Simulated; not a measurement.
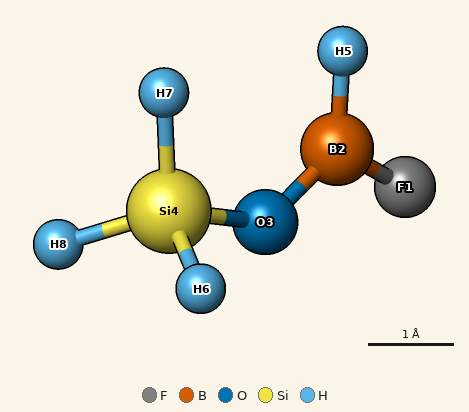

**Figure 1.** The starting structure (ball-and-stick view, seen at a tilt; atoms are numbered from 1 in the order of the input). Bond lengths as drawn: B–F 1.32 Å, B–H 1.20 Å, B–O 1.34 Å, H–Si 1.48 Å and O–Si 1.66 Å.

Run report: BSiH4OF (charge −1), geometry relaxation (part 1 of 2)

The run: geometry relaxation of BSiH4OF, charge −1, multiplicity 2. Method and program: PBE0/def2-SVP, UKS.

The geometry comes from this level: PBE0-D4/def2-TZVP. Figures and captions count atoms from 1; the log counts them from 0 in places.

The input
```yaml
crystal:
  periodic: [false, false, false]
  atoms:
    - symbol: F
      position_ang: [-1.599400, -1.699200, 1.426100]
    - symbol: B
      position_ang: [-0.685400, -0.787600, 1.133000]
    - symbol: O
      position_ang: [-0.487500, -0.477100, -0.157600]
    - symbol: Si
      position_ang: [0.521000, 0.572800, -0.945400]
    - symbol: H
      position_ang: [-0.075300, -0.278500, 2.029800]
    - symbol: H
      position_ang: [-0.317100, 1.531000, -1.702400]
    - symbol: H
      position_ang: [1.370700, 1.295700, 0.034600]
    - symbol: H
      position_ang: [1.365000, -0.214300, -1.873700]
basis:
  gaussian:
    orbitals: def2-SVP
total_charge: -1
magnetization:
  spin_polarized: true
  initial_magnetization: 1
hamiltonian:
  xc: {name: PBE0}
relax: {}
```

Machine: 1 thread of Intel Xeon (Granite Rapids), 32 GiB of memory available, shared host.

Launch command:
```bash
dft run molecule.yaml --threads 1 --pin off --max-ram 3480MiB --events-out events.jsonl --progress --plain --runs-dir runs
```

Output
```
The last accepted step is kept in runs//last_step.txt (removed where the run ends without a failure and the disk answers)
Functional definition: PBE0
  name "PBE0"
  parameter a = 0.25
  parameter kappa = 0.804
  parameter beta = 0.06672455060314922
  exchange = (1 - a)*pbe_x(kappa = kappa, mu = beta*pi^2/3) + a*exact_x
  correlation = pbe_c(beta = beta)
838 factors; integrals over basis functions are off by at most 2.7e-4 eV
mean field evaluation 1: about -13366.6782 eV, gradient 1.7e1 eV
mean field evaluation 2: about -13364.2229 eV, gradient 2.8e1 eV
mean field evaluation 4: about -13368.1547 eV, gradient 2.8e0 eV
mean field evaluation 8: about -13368.2473 eV, gradient 2.6e-1 eV
mean field evaluation 16: about -13368.3479 eV, gradient 8.9e-2 eV
mean field evaluation 32: about -13368.3476 eV, gradient 9.4e-6 eV
mean field -13368.34836680 eV, -491.2777410878 hartree, gradient 2.9e-5 eV, S^2 0.753769; 5 other end points of the search recorded, 0 dependent functions left out
the calculation of the forces begins
reference -13368.34839550 eV, -491.2777421427 hartree; 21, 20 occupied and 59, 60 virtual orbitals, 838 factors
relax step   1: F+E_penalty+E_count = -13368.34836680 eV  Δ(F+E_penalty+E_count) = +0.000e0 eV  max|allowed force component| = 1.933e0 eV/Å  Δτ_max = 0.0000 Å  (129 SCF iters, accepted)
these checks for a lower state are left out or cut short: starts, cluster_reference, orbital_swaps, neighbouring_geometries, increment
838 factors; integrals over basis functions are off by at most 2.8e-4 eV
mean field -13368.80356156 eV, -491.2944691868 hartree, gradient 2.1e-5 eV, S^2 0.753811; 1 other end points of the search recorded, 0 dependent functions left out
[... from here on the field's lines of each further geometry are left out, up to the last ...]
relax step   2: F+E_penalty+E_count = -13368.80356156 eV  Δ(F+E_penalty+E_count) = -4.552e-1 eV  max|allowed force component| = 1.666e0 eV/Å  Δτ_max = 0.1950 Å  (63 SCF iters, accepted)
relax step   3: F+E_penalty+E_count = -13369.00335019 eV  Δ(F+E_penalty+E_count) = -1.998e-1 eV  max|allowed force component| = 2.154e0 eV/Å  Δτ_max = 0.1950 Å  (36 SCF iters, accepted)
relax step   4: F+E_penalty+E_count = -13369.17313834 eV  Δ(F+E_penalty+E_count) = -1.698e-1 eV  max|allowed force component| = 1.337e0 eV/Å  Δτ_max = 0.0719 Å  (32 SCF iters, accepted)
relax step   5: F+E_penalty+E_count = -13369.25686208 eV  Δ(F+E_penalty+E_count) = -8.372e-2 eV  max|allowed force component| = 5.406e-1 eV/Å  Δτ_max = 0.0534 Å  (32 SCF iters, accepted)
relax step   6: F+E_penalty+E_count = -13369.28300985 eV  Δ(F+E_penalty+E_count) = -2.615e-2 eV  max|allowed force component| = 1.875e-1 eV/Å  Δτ_max = 0.0544 Å  (33 SCF iters, accepted)
relax step   7: F+E_penalty+E_count = -13369.29642384 eV  Δ(F+E_penalty+E_count) = -1.341e-2 eV  max|allowed force component| = 3.069e-1 eV/Å  Δτ_max = 0.0710 Å  (32 SCF iters, accepted)
relax step   8: F+E_penalty+E_count = -13369.31383233 eV  Δ(F+E_penalty+E_count) = -1.741e-2 eV  max|allowed force component| = 6.800e-1 eV/Å  Δτ_max = 0.1962 Å  (31 SCF iters, accepted)
relax step   9: F+E_penalty+E_count = -13369.33689297 eV  Δ(F+E_penalty+E_count) = -2.306e-2 eV  max|allowed force component| = 2.674e-1 eV/Å  Δτ_max = 0.0805 Å  (32 SCF iters, accepted)
relax step  10: F+E_penalty+E_count = -13369.36161738 eV  Δ(F+E_penalty+E_count) = -2.472e-2 eV  max|allowed force component| = 5.753e-1 eV/Å  Δτ_max = 0.2000 Å  (30 SCF iters, accepted)
relax step  11: F+E_penalty+E_count = -13369.41785882 eV  Δ(F+E_penalty+E_count) = -5.624e-2 eV  max|allowed force component| = 7.158e-1 eV/Å  Δτ_max = 0.1959 Å  (31 SCF iters, accepted)
relax step  12: F+E_penalty+E_count = -13369.45880416 eV  Δ(F+E_penalty+E_count) = -4.095e-2 eV  max|allowed force component| = 1.295e0 eV/Å  Δτ_max = 0.1948 Å  (31 SCF iters, accepted)
relax step  13: F+E_penalty+E_count = -13369.51794863 eV  Δ(F+E_penalty+E_count) = -5.914e-2 eV  max|allowed force component| = 1.167e0 eV/Å  Δτ_max = 0.1429 Å  (32 SCF iters, accepted)
relax step  14: F+E_penalty+E_count = -13369.58501266 eV  Δ(F+E_penalty+E_count) = -6.706e-2 eV  max|allowed force component| = 6.397e-1 eV/Å  Δτ_max = 0.1949 Å  (31 SCF iters, accepted)
relax step  15: F+E_penalty+E_count = -13369.59757394 eV  Δ(F+E_penalty+E_count) = -1.256e-2 eV  max|allowed force component| = 1.974e-1 eV/Å  Δτ_max = 0.0310 Å  (32 SCF iters, accepted)
relax step  16: F+E_penalty+E_count = -13369.59703504 eV  Δ(F+E_penalty+E_count) = +5.389e-4 eV  max|allowed force component| = 2.151e-1 eV/Å  Δτ_max = 0.0407 Å  (31 SCF iters, rejected (line search))
relax step  17: F+E_penalty+E_count = -13369.59936309 eV  Δ(F+E_penalty+E_count) = -1.789e-3 eV  max|allowed force component| = 9.848e-2 eV/Å  Δτ_max = 0.0196 Å  (34 SCF iters, accepted)
relax step  18: F+E_penalty+E_count = -13369.60010097 eV  Δ(F+E_penalty+E_count) = -7.379e-4 eV  max|allowed force component| = 2.916e-2 eV/Å  Δτ_max = 0.0155 Å  (34 SCF iters, accepted)
relax step  19: F+E_penalty+E_count = -13369.60028468 eV  Δ(F+E_penalty+E_count) = -1.837e-4 eV  max|allowed force component| = 2.243e-2 eV/Å  Δτ_max = 0.0088 Å  (26 SCF iters, accepted)
relax step  20: F+E_penalty+E_count = -13369.60035702 eV  Δ(F+E_penalty+E_count) = -7.234e-5 eV  max|allowed force component| = 1.433e-2 eV/Å  Δτ_max = 0.0096 Å  (26 SCF iters, accepted)
the calculation of the forces begins
reference -13369.60039236 eV, -491.3237521785 hartree; 21, 20 occupied and 59, 60 virtual orbitals, 838 factors
relax step  21: F+E_penalty+E_count = -13369.60036350 eV  Δ(F+E_penalty+E_count) = -6.482e-6 eV  max|allowed force component| = 6.479e-3 eV/Å  Δτ_max = 0.0015 Å  (24 SCF iters, accepted)
838 factors; integrals over basis functions are off by at most 4.0e-4 eV
mean field evaluation 192: about -13369.5631 eV, gradient 3.5e-1 eV
```

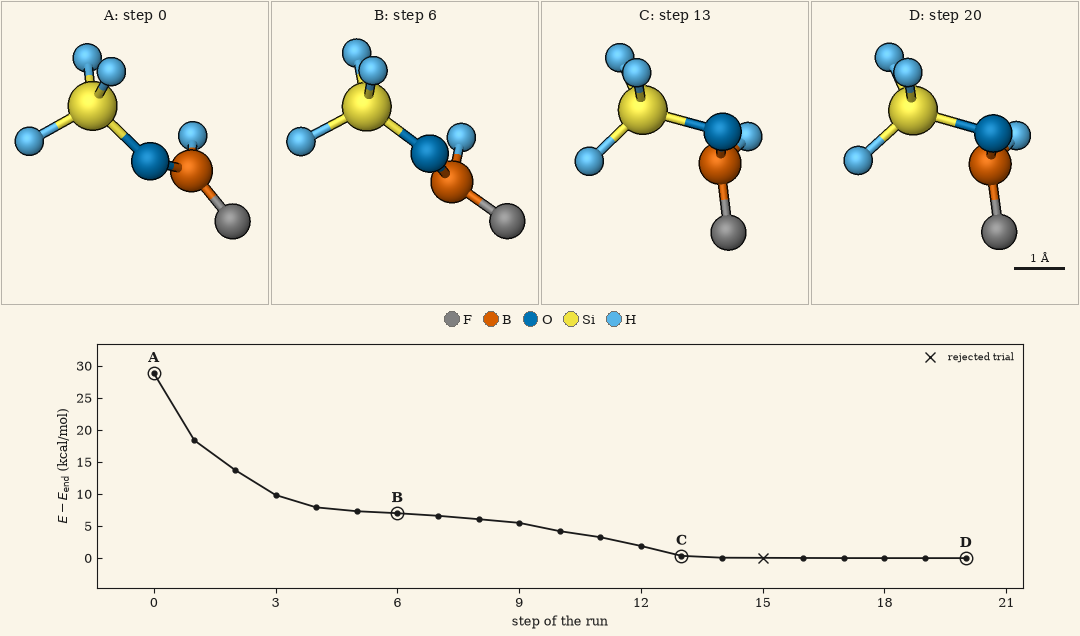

**Figure 2.** Frames of the relaxation (ball-and-stick view, seen at a tilt) above the curves, on which the letters mark them (the first geometry is step 0 here and step 1 in the log).

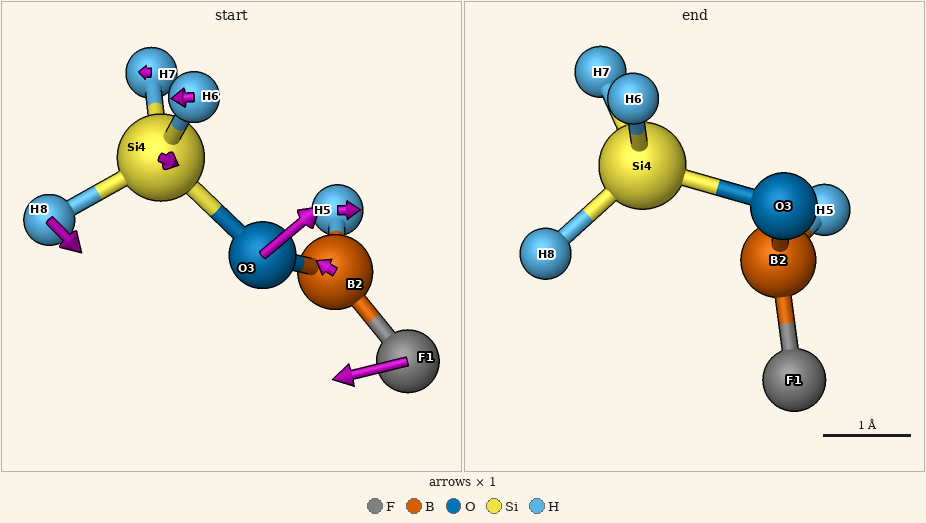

**Figure 3.** Before (left) and after (right) the relaxation, at one scale (ball-and-stick view, seen at a tilt). The pink arrows give the displacements, at true length. After 20 geometry steps the energy has fallen by 28.9 kcal/mol. The largest force component goes from 1.9 to 0.0065 eV/Å. The line search rejected the trial step at point 15 (counted from 0) and went back. The largest move after the best rigid fit is that of O3, 0.92 Å. Largest moves by element: O 0.92 Å, F 0.91 Å, H 0.56 Å, Si 0.27 Å, B 0.27 Å. Among the contacts that change: B2–O3 1.342 → 1.437 Å, F1–B2 1.324 → 1.391 Å, Si4–H6 1.481 → 1.541 Å, B2–H5 1.198 → 1.240 Å. Among the angles that change: B2–O3–Si4 134.0° → 91.5°, O3–Si4–H8 108.0° → 121.0°, O3–Si4–H7 110.1° → 122.3°. (Atoms are counted from 1 in the order of the input.)

```
mean field -13369.60036350 eV, -491.3237511181 hartree, gradient 1.9e-5 eV, S^2 0.751658; 1 other end points of the search recorded, 0 dependent functions left out
the calculation of the forces begins
reference -13369.60039236 eV, -491.3237521785 hartree; 21, 20 occupied and 59, 60 virtual orbitals, 838 factors
Total energy: -13369.60039236 eV, -491.3237521785 hartree
Atom 0 at    -0.897245    -1.985476     0.979707 Å, force     0.002482     0.000321     0.000344 eV/Å
Atom 1 at    -0.481062    -0.658717     1.007468 Å, force    -0.006479     0.002516    -0.000128 eV/Å
Atom 2 at    -1.091956     0.210671     0.040115 Å, force     0.005337    -0.001149    -0.001527 eV/Å
Atom 3 at     0.393575     0.466601    -0.731744 Å, force    -0.004795     0.000372     0.000152 eV/Å
Atom 4 at    -0.295569    -0.229635     2.156400 Å, force     0.001715    -0.001233     0.001585 eV/Å
Atom 5 at    -0.064151     1.470718    -1.806864 Å, force     0.001062     0.000080     0.000333 eV/Å
Atom 6 at     1.513896     1.273515    -0.093243 Å, force     0.000193     0.000014     0.000784 eV/Å
Atom 7 at     1.014512    -0.604876    -1.607439 Å, force     0.000485    -0.000921    -0.001543 eV/Å
Dipole moment:    -0.016974    -0.050209    -0.092213 e Å
```

Trajectory as extended XYZ (Å, eV, eV/Å), 21 frames, from step=1 to step=21
```
8
Properties=species:S:1:pos:R:3:forces:R:3 step=1 energy=-13368.34837
F    -1.5994   -1.6992    1.4261   -1.7135  -1.2543   0.5559
B    -0.6854   -0.7876    1.1330    1.9325   0.1031   0.3656
O    -0.4875   -0.4771   -0.1576   -0.9052  -0.3905  -0.7788
Si    0.5210    0.5728   -0.9454    0.8862   1.5959  -0.7645
H    -0.0753   -0.2785    2.0298   -0.1331   0.4683   0.5467
H    -0.3171    1.5310   -1.7024   -0.3528   0.1315  -0.1325
H     1.3707    1.2957    0.0346    0.1480   0.0373   0.3990
H     1.3650   -0.2143   -1.8737    0.1378  -0.6912  -0.1914
8
Properties=species:S:1:pos:R:3:forces:R:3 step=2 energy=-13368.80356
F    -1.6670   -1.6592    1.4294   -0.6944  -0.1557   0.0932
B    -0.5451   -0.9224    1.1200    1.2135  -0.7089   1.2032
O    -0.4856   -0.4544   -0.1740   -0.0165   1.1357  -1.6664
Si    0.5286    0.6204   -0.9650   -0.7469  -1.0178   0.8543
H    -0.1155   -0.2362    2.0585   -0.2355   0.1861   0.0208
H    -0.3530    1.5545   -1.7230    0.1174   0.2056  -0.1462
H     1.3779    1.3038    0.0633    0.1463   0.2460  -0.1762
H     1.3518   -0.2637   -1.8647    0.2162   0.1091  -0.1827
8
Properties=species:S:1:pos:R:3:forces:R:3 step=3 energy=-13369.00335
F    -1.7288   -1.6128    1.4610    0.8534  -0.0805  -0.3842
B    -0.4243   -1.0751    1.1295   -1.3208   0.5408   0.9820
O    -0.5297   -0.4259   -0.1720    0.8413   1.0830  -1.0090
Si    0.5138    0.6178   -0.9587   -1.3002  -2.1542   1.4043
H    -0.1624   -0.2242    2.0672    0.4282  -0.3688  -0.3981
H    -0.3336    1.5757   -1.7466    0.3173   0.1383  -0.1718
H     1.3874    1.3416    0.0353    0.0998   0.2280  -0.3501
H     1.3694   -0.2543   -1.8713    0.0810   0.6133  -0.0731
8
Properties=species:S:1:pos:R:3:forces:R:3 step=4 energy=-13369.17314
F    -1.7369   -1.6842    1.4643    0.8877   0.4452  -0.2443
B    -0.4754   -1.0426    1.1679   -0.6641  -0.1837   0.4960
O    -0.5670   -0.4164   -0.1623    0.7092   0.9485  -0.6081
Si    0.5018    0.5855   -0.9451   -1.0192  -1.3374   0.9585
H    -0.1364   -0.2280    2.0976   -0.0887  -0.2505  -0.4096
H    -0.2767    1.5774   -1.7693    0.1557   0.0361  -0.0703
H     1.4010    1.3578   -0.0098    0.0229   0.0602  -0.1877
H     1.3815   -0.2069   -1.8989   -0.0034   0.2816   0.0655
```

Time and hardware: the run behind this (8 atoms in its input) took 61 s on one thread of Intel Xeon 6975P-C (Granite Rapids). The machine was shared with other jobs. The program was a development build.
